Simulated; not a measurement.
**Wannier-function calculation of MoS$_{2}$**

The run: Wannier-function calculation of MoS$_{2}$ (3 atoms in the cell). Method and program: maximally localised Wannier functions of PBE bands, plane waves, PAW, no spin polarisation.

The structure was built on a prototype by a generator. The geometry comes from this level: r2scan-rvv10. It belongs to a series of runs on one base structure; here: anion s p. Figures and captions count atoms from 1; the log counts them from 0 in places.

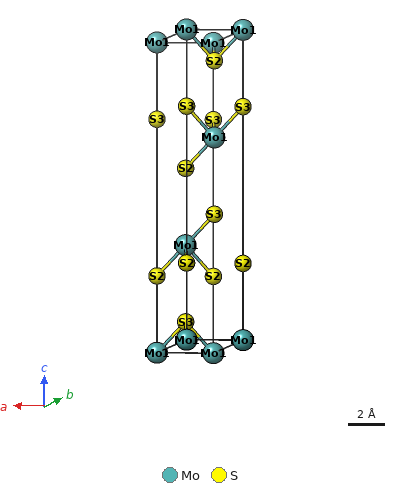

Figure 1. The structure as given in the input (ball-and-stick view of the cell 3 times as large as that of the calculation, set on its symmetry axes, seen at an oblique angle; atoms are numbered from 1 in the order of the input). An atom can appear more than once, as a periodic image.

Input
```yaml
crystal:
  lattice:
    - [1.5965300421, 0.9217570496, 6.0772315024]
    - [-1.5965300421, 0.9217570496, 6.0772315024]
    - [0.0, -1.8435140992, 6.0772315024]
  atoms:
    - { symbol: Mo, position: [0.0, 0.0, 0.0] }
    - { symbol: S, position: [0.2474267352, 0.2474267352, 0.2474267352] }
    - { symbol: S, position: [0.7525732648, 0.7525732648, 0.7525732648] }
kpoints:
  mp_grid: { grid: [8, 8, 8] }
  band_path:
    path:
      - [[0.0, 0.0, 0.0], [0.5, 0.5, 0.5], [0.8179966971387, 0.1820033028613, 0.5]]
      - [[0.5, -0.1820033028613, 0.1820033028613], [0.5, 1.579666201372e-16, -1.873086216631e-17], [0.0, 0.0, 0.0], [0.3410016514307, -0.3410016514307, 1.711992309258e-17]]
      - [[0.6589983485693, 1.038962615102e-16, 0.3410016514307], [0.5, 3.321726858878e-17, 0.5], [0.0, 0.0, 0.0]]
    npoints: 10
hamiltonian:
  xc: pbe
scf:
  occupations: { method: fermi_dirac, width: 0.02 }
  n_extra_bands: 6
output:
  forces: false
  stress: false
  eigenvalues: true
  wannier:
    kmesh: [8, 8, 8]
    projections: [{ species: S, l: s, shell: 3 }, { species: S, l: p, shell: 3 }]
    minimise: true
    write_hr: true
    conv_tol: 1.0e-08
    max_iter: 3000
  write_density: true
  write_potential: true
  elf: true
  volumetric_format: npy
```

File wannier.win
```
! dft wannier90 interface
! projections by site (counted from 0) and shell: 1 3S, 2 3S, 1 3P, 2 3P
! states of the run's bands (counted from 1): 5-6, combinations of 7-15
! their least projectability: 0.5071
num_bands = 8
num_wann  = 8
num_iter  = 2000
conv_tol = 1e-8
conv_window = 5
guiding_centres = true
write_hr = true

begin unit_cell_cart
Ang
       1.5965300421209925       0.9217570495878805             6.0772315024
      -1.5965300421209925       0.9217570495878805             6.0772315024
                      0.0      -1.8435140991757597             6.0772315024
end unit_cell_cart

begin atoms_frac
Mo                       0.0                      0.0                      0.0
S               0.2474267352             0.2474267352             0.2474267352
S               0.7525732648             0.7525732648             0.7525732648
end atoms_frac

mp_grid = 8 8 8
```

Launch command:
```bash
dft run input.yaml --threads 4 --pin off --max-ram 3686MiB --backend cpu --events-out ev --progress --plain --runs-dir out
```

Log
```
basis.fft_grid_basis auto: the FFT boxes are laid along the combinations [[1, -1, 0], [0, 1, 0], [0, -1, 1]] of the cell's own vectors, 3.193, 6.351 and 3.193 Å long. The dense box has 24×45×24 points. Along the cell's own vectors, as sized, it would have 45×45×45, 3.52 times as many. Of the 12 symmetry operations that the crystal satisfies within crystal.symmetry.tolerance (time reversal apart; of a slab, those that keep its plane) the dense box along the cell's own vectors carries 12, and the one as laid loses 8 of those. basis.fft_grid_basis: typed keeps the cell's own vectors: state it where this run's energies or levels are differenced outside the engine with another run's, or held beside a run that keeps those vectors. Those combinations have planes normal to reciprocal vector 3, as the cell's own vectors have. Each planar average written beside output.write_density, output.write_potential has a row for each plane of the box: 24. The volumetric files lie along those combinations, not along the cell's own vectors: a cube or XSF file states them, and fields.json those of NumPy files.
scf.n_extra_bands = 6 over 13 filled bands (N_el = 26.0): the run solves 19 bands
Engine: dft, aarch64-unknown-linux-gnu
Pseudopotentials: kind: paw
Pseudopotential: Mo, paw, valence charge 14, recommended cutoff 420 eV (normal), Mo.paw
Pseudopotential: S, paw, valence charge 6, recommended cutoff 420 eV (normal), S.paw
Functional definition: PBE
  parameter kappa = 0.804
  parameter beta = 0.06672455060314922
  exchange = pbe_x(kappa = kappa, mu = beta*pi^2/3)
  correlation = pbe_c(beta = beta)
Crystal: 3 atoms, lattice volume = 53.660 Å³
Basis set: ecut = 420 eV, 1059 PW (Γ), FFT grids on a1−a2, a2, −a2+a3
Bands: 19, of which v1, the nominal top of the filled ones, is band 13 counted from 1 (12 counted from 0)
Symmetry: 12 space group operations
Space group: R-3m (ITA 166), of the structure as read, at distance tolerance 3.8e-5 Å
k-points: 65 of 512
Non-local potential: Mo, projectors of the file, l = 0: 3, l = 1: 2, l = 2: 2, l = 3: 1
Non-local potential: S, projectors of the file, l = 0: 2, l = 1: 2, l = 2: 2
PAW form: soft (Blöchl's): semilocal exchange-correlation on the pseudo side does not see the compensation charge
PAW one-centre angular grid: Mo, 590 points (default); XC on 64 Gauss nodes
PAW one-centre angular grid: S, 110 points (default); XC on 64 Gauss nodes
Initial density: superposition of atomic densities (neutral atoms: chi_scale 0, normalization atom), corrected by the library's trained network
Initial wavefunctions: pseudopotential atomic-orbital guess
Functional: x = pbe(κ = 0.804, μ = 0.2195149727645171), c = pbe(β = 0.06672455060314922)
SCF iter   1: F=—  HF=-6761.948860 eV  |F-HF|=—  |Δ(HF+E_count)|=         —  Δρ=5.58e-3  dr2=2.65e-2  ethr=1.77e-3  ⟨swp⟩=6.2  Hψ=6960  notcnv=0
preconditioner: auto → none  [insulator: Δε(μ)=0.052 eV  Ē_g=9.578 eV  σ=0.020 eV  W_gap=0.57  n_scr=16 (ndim 8)  ℏωp=21.5 eV  f_vac=0.009  D(μ)=1.29/eV (n_scr^D=4)  ε∞_Penn≈6.0]
SCF iter   2: F=—  HF=-6761.945434 eV  |F-HF|=—  |Δ(HF+E_count)|=   3.43e-3  Δρ=2.06e-3  dr2=1.51e-3  ethr=1.02e-4  ⟨swp⟩=2.2  Hψ=2109  notcnv=0  defer=85
SCF iter   3: F=—  HF=-6761.945499 eV  |F-HF|=—  |Δ(HF+E_count)|=   6.56e-5  Δρ=8.71e-4  dr2=3.93e-4  ethr=5.80e-6  ⟨swp⟩=2.0  Hψ=1815  notcnv=0  defer=85
SCF iter   4: F=—  HF=-6761.945605 eV  |F-HF|=—  |Δ(HF+E_count)|=   1.05e-4  Δρ=2.30e-4  dr2=1.39e-5  ethr=1.51e-6  ⟨swp⟩=1.9  Hψ=1468  notcnv=0  defer=85
SCF iter   5: F=—  HF=-6761.945623 eV  |F-HF|=—  |Δ(HF+E_count)|=   1.80e-5  Δρ=1.97e-5  dr2=2.08e-7  ethr=5.35e-8  ⟨swp⟩=2.0  Hψ=1675  notcnv=0  defer=85
SCF iter   6: F=-6761.945623 eV  HF=-6761.945623 eV  |F-HF|=1.53e-8  |Δ(HF+E_count)|=   1.32e-7  Δρ=3.76e-6  dr2=1.97e-8  ethr=3.85e-10  ⟨swp⟩=6.8  Hψ=4280  notcnv=0
SCF 1 converged in 6 iterations: F = -6761.945623 eV  dr2 = 1.97e-8
  greatest PAW one-centre occupation: 0.998 electrons in one spin orbital (limit 2), on the Mo atom at site 0 (counted from 0), in its partial waves of l = 0
```

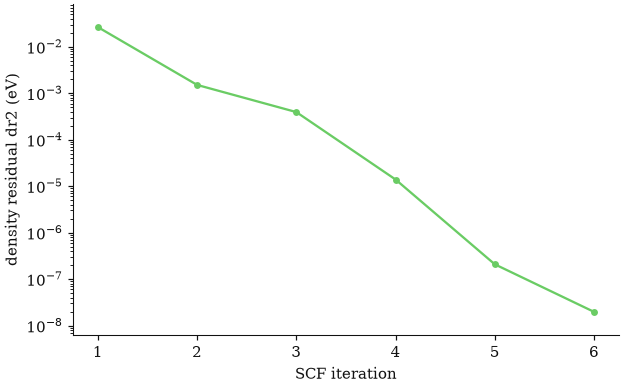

Figure 2. Convergence of the self-consistent field: density residual dr2 against the SCF iteration. The residual falls at every step.

```
NSCF: frozen V_eff on 73 k-points
NSCF: frozen V_eff on 68 k-points
the Wannier pass solved 68 of the 512 points of its mesh, and has the states at the others by symmetry: states obtained by the crystal's operations at points that were solved too leave a residual of 2.09e-13 eV (read by the count's bands and the next), within 8.33e-6 eV
NSCF: frozen V_eff on 68 k-points
the Wannier pass solved 68 of the 512 points of its mesh, and has the states at the others by symmetry: states obtained by the crystal's operations at points that were solved too leave a residual of 5.02e-13 eV (read by the count's bands and the next), within 8.33e-6 eV
SCF converged after 6 iterations
Free energy (F): -6761.945623 eV
Harris-Foulkes:  -6761.945623 eV  (|F-HF|=1.53e-8)
Internal energy: -6761.943787 eV  (E = F + TS)
E sigma→0 (E₀):  -6761.944705 eV
Entropy (-TS):   -0.001836 eV (-0.612 meV/atom)
Fermi energy:    11.058282 eV
--- Per-component energies (eV) ---
  E_band       = -155.963158
  E_kinetic    = 655.298061
  E_local      = -1900.398023  (includes V_loc(G=0)·N_el)
  E_nonlocal   = 199.495386
  E_hartree    = 723.688609
  E_xc         = -377.994603
  E_vxc        = -404.341630  (∫ρ·V_xc dr)
  E_paw        = -4401.572205  (= ΣΔE_a)
  E_vpaw       = -153.398876  (= ΣTr[D̂ρ^β])
  E_aug_tail   = 0.000046  (compensation charges beyond the density's cutoff)
  E_ewald      = -1660.461057
  E_smearing   = -0.001836  (= −TS)
  E_closure    = 0.000000  (closes the sum)
  Σ components = -6761.945623   (vs F -6761.945623, Δ=0.00e0)
--- Band table (eV; the first three rows and the last of 65) ---
  k-point 0: bands = ["-50.7133", "-24.7621", "-24.6914", "-24.6914", "-3.9491", "-2.3639", "4.1222", "7.1248", "7.1248", "9.4736", "9.8053", "10.1345", "10.1345", "10.8636", "10.8636", "14.2315", "14.2315", "17.1656", "17.6377"]
  k-point 1: bands = ["-50.7081", "-24.7518", "-24.7448", "-24.7036", "-3.7058", "-2.3167", "4.4390", "6.6279", "7.2425", "8.8723", "9.4869", "9.5315", "9.9713", "11.1271", "11.5030", "13.7341", "14.1014", "18.1442", "18.4053"]
  k-point 2: bands = ["-50.6954", "-24.8727", "-24.7331", "-24.7259", "-3.0712", "-2.1676", "5.0886", "6.1540", "6.8795", "7.3041", "9.0357", "9.1298", "9.5421", "11.6694", "11.9357", "13.9684", "14.0603", "18.1528", "18.8032"]
  k-point 64: bands = ["-50.7133", "-24.7623", "-24.6914", "-24.6914", "-3.6253", "-2.8645", "5.2583", "7.1352", "7.1486", "7.1486", "10.1486", "10.1486", "10.7291", "10.7291", "10.9921", "14.3747", "14.3747", "17.2408", "18.8931"]
Wannier search: line search 1 of at most 3000: gauge-dependent spread (as the search counts it) 3.9416527 Å², largest recent change 8.9e-1 Å² and fall left 3.0e-2 Å² against conv_tol 1.0e-8 Å², 0 stops escaped
```

File rho_z.tsv
```
# z_ang	rho[e/angstrom^3]
# format = dft-planar-average/11
# lattice	1.596530042	0.921757050	6.077231502
# lattice	-1.596530042	0.921757050	6.077231502
# lattice	0.000000000	-1.843514099	6.077231502
# sites	3
# site	42	0.000000000	0.000000000	0.000000000
# site	16	0.000000000	0.000000000	4.511008649
# site	16	0.000000000	0.000000000	13.720685858
0.000000	8.046445e-1
0.264612	7.915285e-1
0.529224	7.502740e-1
0.793836	6.796787e-1
1.058449	5.872005e-1
1.323061	4.901281e-1
1.587673	4.075225e-1
1.852285	3.505909e-1
2.116897	3.188521e-1
2.381509	3.035982e-1
2.646122	2.958802e-1
2.910734	2.916695e-1
3.175346	2.902849e-1
3.439958	2.916695e-1
3.704570	2.958802e-1
3.969182	3.035982e-1
4.233795	3.188521e-1
4.498407	3.505909e-1
4.763019	4.075225e-1
5.027631	4.901281e-1
5.292243	5.872005e-1
5.556855	6.796787e-1
5.821468	7.502740e-1
6.086080	7.915285e-1
```

File v_z.tsv
```
# z_ang	v_es[eV]	v_tot[eV]
# format = dft-planar-average/11
# xc	pbe
# density_cutoff_ev	1680
# datasets	Mo=:simpson_from_first_knot:soft	S=:simpson_from_first_knot:soft
# lattice	1.596530042	0.921757050	6.077231502
# lattice	-1.596530042	0.921757050	6.077231502
# lattice	0.000000000	-1.843514099	6.077231502
# sites	3
# site	42	0.000000000	0.000000000	0.000000000
# site	16	0.000000000	0.000000000	4.511008649
# site	16	0.000000000	0.000000000	13.720685858
0.000000	3.745920e-1	-1.196951e1
0.264612	4.691036e-1	-1.181260e1
0.529224	8.035597e-1	-1.132219e1
0.793836	1.469479e0	-1.044407e1
1.058449	2.472070e0	-9.167102e0
1.323061	3.690281e0	-7.602416e0
1.587673	4.967618e0	-5.927261e0
1.852285	6.163946e0	-4.325897e0
2.116897	7.186789e0	-2.942006e0
2.381509	8.028316e0	-1.834665e0
2.646122	8.732767e0	-9.889196e-1
2.910734	9.256619e0	-4.219525e-1
3.175346	9.457423e0	-2.166125e-1
3.439958	9.256619e0	-4.219525e-1
3.704570	8.732767e0	-9.889196e-1
3.969182	8.028316e0	-1.834665e0
4.233795	7.186789e0	-2.942006e0
4.498407	6.163946e0	-4.325897e0
4.763019	4.967618e0	-5.927261e0
5.027631	3.690281e0	-7.602416e0
5.292243	2.472070e0	-9.167102e0
5.556855	1.469479e0	-1.044407e1
5.821468	8.035597e-1	-1.132219e1
6.086080	4.691036e-1	-1.181260e1
```

File wannier.spreads.toml
```
omega_i_ang2 = 13.377781515420338
omega_d_ang2 = 0.03349371968964392
omega_od_ang2 = 1.8530286077964981
omega_total_ang2 = 15.26430384290648
least_projectability = 0.5070966095404144
b_vectors_match_mmn = true
n_iter = 29
converged = true
rejected_fitted_steps = 0

[[wannier]]
r = [-0.00000001588179412017967, 0.000000002906107035321718, 4.169328090063246]
spread = 1.7617543598802499

[[wannier]]
r = [-0.000000015930170715276872, -0.000000003765586891298875, 14.06236639693458]
spread = 1.7617544456229837

[[wannier]]
r = [-0.000000004384645231790599, 0.5670195240214893, 13.233606022441295]
spread = 1.956799129733298

[[wannier]]
r = [-0.4910532954115455, -0.28350977421974427, 13.233606008249364]
spread = 1.9567991401125937

[[wannier]]
r = [-0.000000007417387596745944, -0.5670195120660605, 4.998088491454295]
spread = 1.9567991778105558

[[wannier]]
r = [0.49105330810654735, 0.2835097504281065, 4.998088483382623]
spread = 1.9567991881824405

[[wannier]]
r = [0.49105331636484945, -0.28350974619721897, 13.233606039142781]
spread = 1.9567992004010648

[[wannier]]
r = [-0.49105328546140004, 0.28350975892041475, 4.998088497476009]
spread = 1.956799201167481

[[curvature_check]]
after_line_search = 15
omega_tilde_before_ang2 = 2.5302318637584844
krylov_steps = 42
lowest_ritz_value_ang2 = -1.3212050408572538
residual_ang2 = 8.92097415977976e-18
settled = true
first_negative_step = 3
curvature_along_ang2 = -1.3130526913162923
angle_rad = 0.7063925015559761
omega_tilde_after_ang2 = 2.2358963579044455
outcome = "escaped"

[[curvature_check]]
after_line_search = 29
omega_tilde_before_ang2 = 1.886522327486142
krylov_steps = 26
lowest_ritz_value_ang2 = 0.7856619048298686
residual_ang2 = 1.1524911959868061e-8
settled = true
outcome = "no-negative-curvature"
```

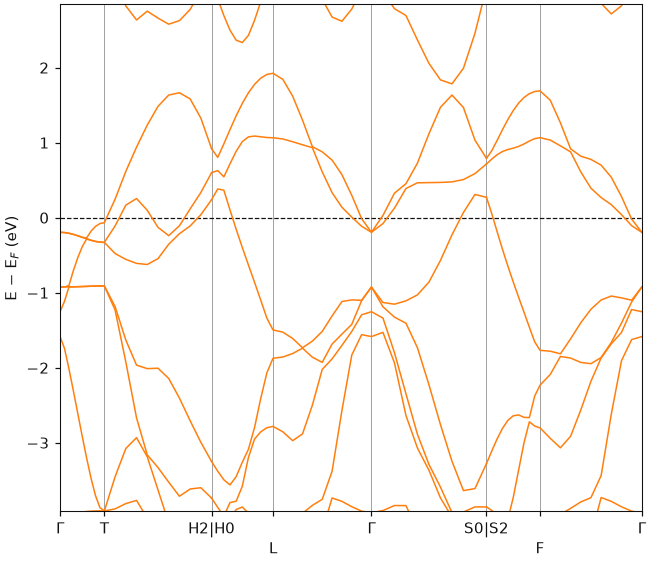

Figure 3. Band structure along Γ–T–H2|H0–L–Γ–S0|S2–F–Γ, with energies from the Fermi level. Bands cross the Fermi level: a metal at this level of theory.

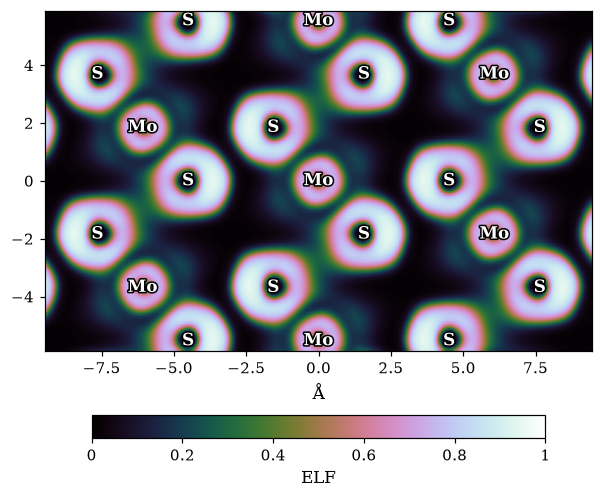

Figure 4. Electron localisation function on the (110) plane of the conventional cell. The section cuts through Mo and S sites. Mo–S (2.42 Å): the ELF is about 0.40 at the midpoint. The strong features right at Mo lie inside the PAW spheres (semicore, d or f shells) and say nothing about bonding. The fields are those of the smooth PAW valence density.

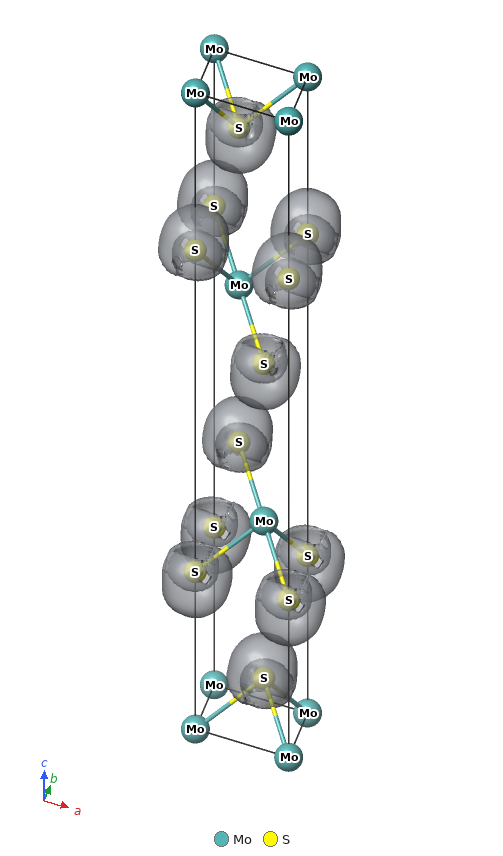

Figure 5. Isosurface of the ELF at 0.8 (grey), seen at an oblique angle. Core shells and regions of very low density are left out. Sticks mark near contacts. The outline is the cell set on symmetry axes. Values along the shortest contacts: Mo–S (2.42 Å): the ELF is about 0.40 at the midpoint.

Key numbers

- outcome: converged
- space group (tolerance 0.01 Å): R-3m (166)
- electrons treated: 26
- free energy: −6761.9456 eV
- total spread of the Wannier functions: 15.264 Å²
- Fermi energy: 11.058 eV
- band gap: none (metallic)
- hardware: 4 threads of Arm Neoverse V2, 24 GiB of memory available, shared host
- wall time: 4.7 s (CPU time 17 s)
- peak memory: 0.6 GiB
